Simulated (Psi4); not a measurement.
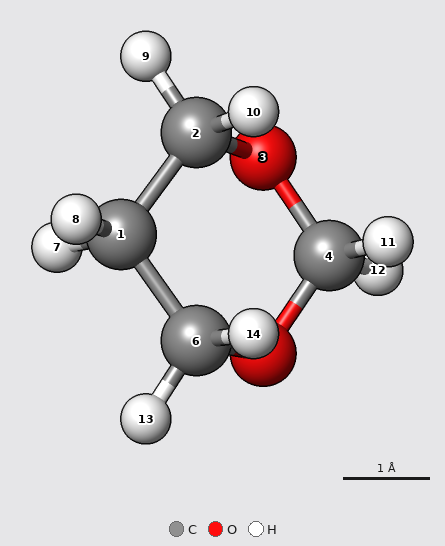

*The structure as given in the input (ball-and-stick view, seen at a tilt; atoms are numbered from 1 in the order of the input).*

Bond lengths as drawn: C–C 1.52 Å, C–H 1.09 to 1.11 Å and C–O 1.39 to 1.41 Å.

# Single-point calculation of C4H8O2 (charge +1)

The run: single-point calculation of C4H8O2 (1,3-dioxane), charge +1, multiplicity 2. Method and program: TPSS/6-31G*, UKS (Psi4 1.11).

The geometry is that of the parent species in another charge or spin state. The geometry comes from this level: PBE0-D4/def2-TZVP.

### The program's output
```
Psi4 1.11 release

   => Loading Basis Set <=

    Name: 6-31G*
    Role: ORBITAL
    Keyword: BASIS

         ---------------------------------------------------------
                                   SCF
                              UKS Reference
                        1 Threads,   2098 MiB Core
         ---------------------------------------------------------

  ==> Geometry <==

    Molecular point group: c1
    Full point group: C1

    Geometry (in Angstrom), charge = 1, multiplicity = 2:

       Center              X                  Y                   Z               Mass
    ------------   -----------------  -----------------  -----------------  -----------------
         C            0.561920727849     1.078686184167    -0.791137353449    12.000000000000
         C            0.561920727849     1.078686184167     0.726669646551    12.000000000000
         O            0.561920727849    -0.246895254968     1.218826670516    15.994914619570
         C           -0.526734631580    -0.960423012106     0.719473583224    12.000000000000
         O           -0.515485405743    -1.071125942308    -0.670233752940    15.994914619570
         C           -0.580370507311     0.204807788708    -1.276161083377    12.000000000000
         H            1.509947648819     0.673526157980    -1.155055951568     1.007825032230
         H            0.455277492723     2.097622026243    -1.174892455553     1.007825032230
         H            1.447338315506     1.566267294192     1.136732497126     1.007825032230
         H           -0.327209865410     1.609820847474     1.103805810242     1.007825032230
         H           -1.465506446976    -0.470627286803     1.041169850688     1.007825032230
         H           -0.466263959217    -1.969540660611     1.125281381114     1.007825032230
         H           -0.543716850377     0.043057903083    -2.354288051046     1.007825032230
         H           -1.546105051051     0.677344402085    -1.033332150444     1.007825032230

  Running in c1 symmetry.

  Rotational constants: A =      0.16895  B =      0.16247  C =      0.09309 [cm^-1]
  Rotational constants: A =   5065.07681  B =   4870.80868  C =   2790.86664 [MHz]
  Nuclear repulsion =  266.505468000602264

  Charge       = 1
  Multiplicity = 2
  Electrons    = 47
  Nalpha       = 24
  Nbeta        = 23

  ==> Algorithm <==

  SCF Algorithm Type is PK.
  DIIS enabled.
  MOM disabled.
  Fractional occupation disabled.
  Guess Type is SAD.
  Energy threshold   = 1.00e-09
  Density threshold  = 1.00e-08
  Integral threshold = 1.00e-12

  ==> Primary Basis <==

  Basis Set: 6-31G*
    Blend: 6-31G*
    Number of shells: 52
    Number of basis functions: 100
    Number of Cartesian functions: 106
    Spherical Harmonics?: true
    Max angular momentum: 2

  ==> DFT Potential <==

   => LibXC <=

    Version 7.1.2

   => Composite Functional: TPSS <=

    TPSS Meta-GGA XC Functional

    Deriv               =              1
    GGA                 =           TRUE
    Meta                =           TRUE

    Exchange Hybrid     =          FALSE
    MP2 Hybrid          =          FALSE

   => Exchange Functionals <=

    1.0000   XC_MGGA_X_TPSS

   => Correlation Functionals <=

    1.0000   XC_MGGA_C_TPSS

   => LibXC Density Thresholds  <==

    XC_MGGA_C_TPSS:  1.00E-15
    XC_MGGA_X_TPSS:  1.00E-15

   => Molecular Quadrature <=

    Radial Scheme          =       TREUTLER
    Pruning Scheme         =           NONE
    Nuclear Scheme         =       TREUTLER

    Blocking Scheme        =         OCTREE
    BS radius alpha        =              1
    Pruning alpha          =              1
    Radial Points          =             99
    Spherical Points       =            590
    Total Points           =         753974
    Total Blocks           =           5294
    Max Points             =            256
    Max Functions          =             99
    Weights Tolerance      =       1.00E-15

  ==> Integral Setup <==

  Using in-core PK algorithm.
   Calculation information:
      Number of atoms:                  14
      Number of AO shells:              52
      Number of primitives:            122
      Number of atomic orbitals:       106
      Number of basis functions:       100

      Integral cutoff                 1.00e-12
      Number of threads:                 1

  Performing in-core PK
  Using 25507550 doubles for integral storage.
  We computed 916059 shell quartets total.
  Whereas there are 950131 unique shell quartets.

  ==> DiskJK: Disk-Based J/K Matrices <==

    J tasked:                  Yes
    K tasked:                   No
    wK tasked:                  No
    Memory [MiB]:              762
    Schwarz Cutoff:          1E-12

  Cached 16.7% of DFT collocation blocks in 0.778 [GiB].

  Minimum eigenvalue in the overlap matrix is 4.4035482289E-03.
  Reciprocal condition number of the overlap matrix is 7.7540682814E-04.
    Using symmetric orthogonalization.

  ==> Pre-Iterations <==

  SCF Guess: Superposition of Atomic Densities via on-the-fly atomic UHF (no occupation information).

   -------------------------
    Irrep   Nso     Nmo
   -------------------------
     A        100     100
   -------------------------
    Total     100     100
   -------------------------

  ==> Iterations <==

                        Total Energy        Delta E     RMS |[F,P]|

   @UKS iter SAD:  -307.31153182131692   -3.07312e+02   0.00000e+00
   @UKS iter   1:  -307.15500643807593    1.56525e-01   6.35750e-03 ADIIS/DIIS
   @UKS iter   2:  -306.91100507251633    2.44001e-01   8.76953e-03 ADIIS/DIIS
   @UKS iter   3:  -307.32764683245551   -4.16642e-01   3.12619e-03 ADIIS/DIIS
   @UKS iter   4:  -307.36382715968972   -3.61803e-02   1.19503e-03 ADIIS/DIIS
   @UKS iter   5:  -307.34321114159258    2.06160e-02   2.28548e-03 ADIIS/DIIS
   @UKS iter   6:  -307.35845963537048   -1.52485e-02   1.53843e-03 ADIIS/DIIS
   @UKS iter   7:  -307.37049562505803   -1.20360e-02   1.54290e-04 ADIIS/DIIS
   @UKS iter   8:  -307.37060965739124   -1.14032e-04   5.34706e-05 DIIS
   @UKS iter   9:  -307.37062035080334   -1.06934e-05   3.26030e-05 DIIS
   @UKS iter  10:  -307.37062425487255   -3.90407e-06   1.73102e-05 DIIS
   @UKS iter  11:  -307.37062555705904   -1.30219e-06   7.33159e-06 DIIS
   @UKS iter  12:  -307.37062566457229   -1.07513e-07   5.38295e-06 DIIS
   @UKS iter  13:  -307.37062578896598   -1.24394e-07   2.34448e-06 DIIS
   @UKS iter  14:  -307.37062580172721   -1.27612e-08   1.60291e-06 DIIS
   @UKS iter  15:  -307.37062581159870   -9.87148e-09   7.91339e-07 DIIS
   @UKS iter  16:  -307.37062581457610   -2.97740e-09   1.31670e-07 DIIS
   @UKS iter  17:  -307.37062581466324   -8.71410e-11   1.15502e-08 DIIS
   @UKS iter  18:  -307.37062581466319    5.68434e-14   1.66103e-08 DIIS
   @UKS iter  19:  -307.37062581466387   -6.82121e-13   2.20271e-09 DIIS
  Energy and wave function converged.

  ==> Post-Iterations <==

   Electrons on quadrature grid:
      Nalpha   =   23.9999995357 ; deviation = -4.643e-07
      Nbeta    =   22.9999994153 ; deviation = -5.847e-07
      Ntotal   =   46.9999989510 ; deviation = -1.049e-06

   @Spin Contamination Metric:   3.169830470E-03
   @S^2 Expected:                7.500000000E-01
   @S^2 Observed:                7.531698305E-01
   @S   Expected:                5.000000000E-01
   @S   Observed:                5.000000000E-01

    Orbital Energies [Eh]
    ---------------------

    Alpha Occupied:

       1A    -19.207025     2A    -19.207006     3A    -10.314379
       4A    -10.273903     5A    -10.273901     6A    -10.232960
       7A     -1.288604     8A     -1.224590     9A     -0.977011
      10A     -0.868235    11A     -0.867195    12A     -0.765595
      13A     -0.712508    14A     -0.704005    15A     -0.670937
      16A     -0.647843    17A     -0.641898    18A     -0.608927
      19A     -0.599977    20A     -0.548106    21A     -0.528396
      22A     -0.524268    23A     -0.501574    24A     -0.485554

    Alpha Virtual:

      25A     -0.131828    26A     -0.125710    27A     -0.099437
      28A     -0.092544    29A     -0.064173    30A     -0.062876
      31A     -0.043141    32A     -0.039935    33A     -0.035876
      34A     -0.018598    35A     -0.001342    36A      0.001676
      37A      0.017767    38A      0.019950    39A      0.280192
      40A      0.281255    41A      0.288713    42A      0.296959
      43A      0.308019    44A      0.328188    45A      0.347882
      46A      0.385139    47A      0.437070    48A      0.457858
      49A      0.551856    50A      0.574358    51A      0.591576
      52A      0.603342    53A      0.610367    54A      0.629059
      55A      0.670417    56A      0.695700    57A      0.695925
      58A      0.706363    59A      0.735929    60A      0.769485
      61A      0.771583    62A      0.817822    63A      0.877519
      64A      0.892679    65A      1.040655    66A      1.042610
      67A      1.104826    68A      1.156930    69A      1.163787
      70A      1.256149    71A      1.314232    72A      1.389491
      73A      1.414799    74A      1.465468    75A      1.527611
      76A      1.554744    77A      1.584994    78A      1.648483
      79A      1.716174    80A      1.736195    81A      1.740753
      82A      1.783406    83A      1.842366    84A      1.859285
      85A      1.906878    86A      1.917034    87A      1.987465
      88A      2.000853    89A      2.103693    90A      2.186130
      91A      2.188239    92A      2.196708    93A      2.268597
      94A      2.274675    95A      2.430727    96A      2.444397
      97A      2.449000    98A      2.546959    99A      2.638399
     100A      2.670208

    Beta Occupied:

       1A    -19.196688     2A    -19.196669     3A    -10.314890
       4A    -10.273364     5A    -10.273363     6A    -10.229931
       7A     -1.272279     8A     -1.205263     9A     -0.970895
      10A     -0.861389    11A     -0.860715    12A     -0.758689
      13A     -0.704938    14A     -0.697636    15A     -0.663382
      16A     -0.637898    17A     -0.631771    18A     -0.595317
      19A     -0.589065    20A     -0.540459    21A     -0.522824
      22A     -0.516688    23A     -0.466686

    Beta Virtual:

      24A     -0.457683    25A     -0.126996    26A     -0.119728
      27A     -0.096852    28A     -0.089981    29A     -0.062851
      30A     -0.058846    31A     -0.040331    32A     -0.036182
      33A     -0.032965    34A     -0.015675    35A      0.001517
      36A      0.005716    37A      0.023880    38A      0.027296
      39A      0.284053    40A      0.287289    41A      0.290755
      42A      0.299300    43A      0.312173    44A      0.330596
      45A      0.354177    46A      0.390059    47A      0.447864
      48A      0.464209    49A      0.554326    50A      0.579639
      51A      0.594699    52A      0.608760    53A      0.612428
      54A      0.632312    55A      0.674015    56A      0.697536
      57A      0.701454    58A      0.715747    59A      0.744402
      60A      0.779457    61A      0.780198    62A      0.832557
      63A      0.885402    64A      0.912058    65A      1.050469
      66A      1.053195    67A      1.112426    68A      1.164313
      69A      1.170326    70A      1.264272    71A      1.325318
      72A      1.403630    73A      1.424385    74A      1.479850
      75A      1.536388    76A      1.563626    77A      1.589996
      78A      1.662352    79A      1.725246    80A      1.743719
      81A      1.748904    82A      1.787800    83A      1.850946
      84A      1.869242    85A      1.916774    86A      1.922840
      87A      1.994369    88A      2.007441    89A      2.108910
      90A      2.195715    91A      2.196196    92A      2.204155
      93A      2.281098    94A      2.285450    95A      2.444017
      96A      2.454245    97A      2.458654    98A      2.557159
      99A      2.645210   100A      2.676395

    Final Occupation by Irrep:
              A
    DOCC [    23 ]
    SOCC [     1 ]
    NA   [    24 ]
    NB   [    23 ]

  @UKS Final Energy:  -307.37062581466387

   => Energetics <=

    Nuclear Repulsion Energy =            266.5054680006022636
    One-Electron Energy =                -934.5276252485716668
    Two-Electron Energy =                 402.3268227993095820
    DFT Exchange-Correlation Energy =     -41.6752913660040321
    Empirical Dispersion Energy =           0.0000000000000000
    VV10 Nonlocal Energy =                  0.0000000000000000
    Total Energy =                       -307.3706258146638675

  UHF NO Occupations:
  HONO-2 :   22  A 1.9997680
  HONO-1 :   23  A 1.9990278
  HONO-0 :   24  A 1.0000000
  LUNO+0 :   25  A 0.0009722
  LUNO+1 :   26  A 0.0002320
  LUNO+2 :   27  A 0.0000986
  LUNO+3 :   28  A 0.0000896

Computation Completed

Properties will be evaluated at   0.000000,   0.000000,   0.000000 [a0]

Properties computed using the SCF density matrix

 Multipole Moments:

 ------------------------------------------------------------------------------------
     Multipole            Electronic (a.u.)      Nuclear  (a.u.)        Total (a.u.)
 ------------------------------------------------------------------------------------

 L = 1.  Multiply by 2.5417464519 to convert [e a0] to [Debye]
 Dipole X            :          0.5435788           -0.8774721           -0.3338933
 Dipole Y            :         -3.1074890            3.9567917            0.8493026
 Dipole Z            :          1.0458449           -1.2259919           -0.1801470
 Magnitude           :                                                    0.9301896

 ------------------------------------------------------------------------------------

	total time  =        129 seconds =       2.15 minutes

Properties will be evaluated at   0.000000,   0.000000,   0.000000 [a0]

Properties computed using the TPSS density matrix

 Multipole Moments:

 ------------------------------------------------------------------------------------
     Multipole            Electronic (a.u.)      Nuclear  (a.u.)        Total (a.u.)
 ------------------------------------------------------------------------------------

 L = 1.  Multiply by 2.5417464519 to convert [e a0] to [Debye]
 Dipole X            :          0.5435788           -0.8774721           -0.3338933
 Dipole Y            :         -3.1074890            3.9567917            0.8493026
 Dipole Z            :          1.0458449           -1.2259919           -0.1801470
 Magnitude           :                                                    0.9301896

 L = 2.  Multiply by 1.3450342976 to convert [e a0^2] to [Debye ang]
 Quadrupole XX       :       -100.2805971           78.0878660          -22.1927311
 Quadrupole XY       :        -58.9375391           61.2531333            2.3155942
 Quadrupole XZ       :        -35.7652206           35.8106444            0.0454238
 Quadrupole YY       :       -176.2342306          156.6792713          -19.5549593
 Quadrupole YZ       :         19.7205292          -21.3844358           -1.6639066
 Quadrupole ZZ       :       -196.2838909          176.6423199          -19.6415709
 Traceless XX        :         57.3189758          -59.0486198           -1.7296440
 Traceless YY        :        -18.6346577           19.5427855            0.9081278
 Traceless ZZ        :        -38.6843180           39.5058342            0.8215162

 ------------------------------------------------------------------------------------
  Mulliken Charges: (a.u.)
   Center  Symbol    Alpha    Beta     Spin     Total
       1     C     3.24842  3.08231  0.16611 -0.33074
       2     C     3.07679  3.05357  0.02322 -0.13036
       3     O     4.32173  3.93939  0.38234 -0.26111
       4     C     2.93324  2.95971 -0.02647  0.10706
       5     O     4.32173  3.93938  0.38235 -0.26111
       6     C     3.07679  3.05357  0.02322 -0.13036
       7     H     0.36832  0.37483 -0.00651  0.25685
       8     H     0.36682  0.37514 -0.00832  0.25804
       9     H     0.37112  0.35542  0.01570  0.27347
      10     H     0.39249  0.37473  0.01777  0.23278
      11     H     0.39265  0.39567 -0.00302  0.21169
      12     H     0.36630  0.36615  0.00015  0.26755
      13     H     0.37112  0.35542  0.01570  0.27346
      14     H     0.39249  0.37473  0.01777  0.23278

   Total alpha = 24.00000, Total beta = 23.00000, Total charge =  1.00000

  Variable Map:
  ----------------------------------------------------------------------------
  "CURRENT ENERGY"              =>    -307.370625814664
  "CURRENT REFERENCE ENERGY"    =>    -307.370625814664
  "DD SOLVATION ENERGY"         =>       0.000000000000
  "DFT FUNCTIONAL TOTAL ENERGY" =>    -307.370625814664
  "DFT TOTAL ENERGY"            =>    -307.370625814664
  "DFT VV10 ENERGY"             =>       0.000000000000
  "DFT XC ENERGY"               =>     -41.675291366004
  "GRID ELECTRONS ALPHA"        =>      23.999999535719
  "GRID ELECTRONS BETA"         =>      22.999999415296
  "GRID ELECTRONS TOTAL"        =>      46.999998951015
  "NUCLEAR REPULSION ENERGY"    =>     266.505468000602
  "ONE-ELECTRON ENERGY"         =>    -934.527625248572
  "PCM POLARIZATION ENERGY"     =>       0.000000000000
  "PE ENERGY"                   =>       0.000000000000
  "SCF ITERATION ENERGY"        =>    -307.370625814664
  "SCF ITERATIONS"              =>      19.000000000000
  "SCF TOTAL ENERGY"            =>    -307.370625814664
  "TWO-ELECTRON ENERGY"         =>     402.326822799310
  "XC GRID RADIAL POINTS"       =>      99.000000000000
  "XC GRID SPHERICAL POINTS"    =>     590.000000000000
  "XC GRID TOTAL POINTS"        =>  753974.000000000000

  Array Variable Map:
  ----------------------------------------------------------------------------
  "CURRENT DIPOLE"              =>      -0.333893309902 ... -0.180146976658 1 by 3
  "SCF DIPOLE"                  =>      -0.333893309902 ... -0.180146976658 1 by 3
  "SCF TOTAL ENERGIES"          =>    -307.311531821317 ... -307.370625814664 1 by 20
  "TPSS DIPOLE"                 =>      -0.333893309902 ... -0.180146976658 1 by 3
  "TPSS QUADRUPOLE"             =>     -22.192731085313 ... -19.641570943739 1 by 6

    Psi4 run time: 0:02:09.02
```

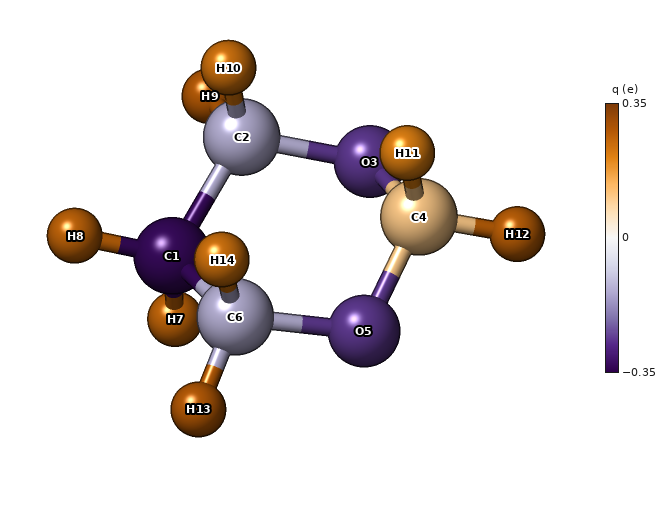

*Mulliken charges, as the colour of each atom (ball-and-stick view, seen at a tilt; atoms are numbered from 1 in the order of the input).*

By element: C −0.33 to +0.11, O −0.26 and H +0.21 to +0.27 e.

This output came from the following input.

### Input file (c4h8o2.dat)
```
memory 2200 MB

molecule system {
  1 2
  C
  C 1 1.517807
  O 2 1.413996 1 110.36877
  C 3 1.394147 2 110.80156 1 -56.64974
  O 4 1.394155 3 113.04005 2 61.42221
  C 5 1.413989 4 110.80164 3 -61.42207
  H 1 1.093319 2 109.44226 3 -66.8595
  H 1 1.094016 7 108.23483 6 -120.52776
  H 2 1.090803 3 106.75007 4 -178.68975
  H 2 1.10222 9 108.10518 3 117.63845
  H 4 1.106653 3 109.3766 2 -60.70052
  H 4 1.089337 11 110.41384 5 -117.8518
  H 6 1.090809 5 106.74979 4 178.68918
  H 6 1.102225 13 108.10498 5 -117.63814
  symmetry c1
  no_reorient
  no_com
}

set {
  basis                6-31G*
  reference            uks
  puream               true
  e_convergence        1e-09
  d_convergence        1e-08
  scf_type             pk
  dft_radial_points    99
  dft_spherical_points 590
  maxiter              100
}

e, wfn = energy('tpss', return_wfn=True)
oeprop(wfn, 'QUADRUPOLE', 'MULLIKEN_CHARGES', 'DIPOLE', title='TPSS')
print_variables()
```

Launched with:
```bash
psi4 c4h8o2.dat c4h8o2.out -n 1
```

### Summary

| quantity | value |
| --- | --- |
| outcome | converged |
| total energy | −307.370626 hartree |
| basis functions | 100 |
| ⟨S²⟩ | 0.753 |
| hardware | 1 thread of Intel Xeon (Granite Rapids), 64 GiB of memory available, shared host |
| wall time | 2.2 min |
| peak memory | 1.3 GiB |
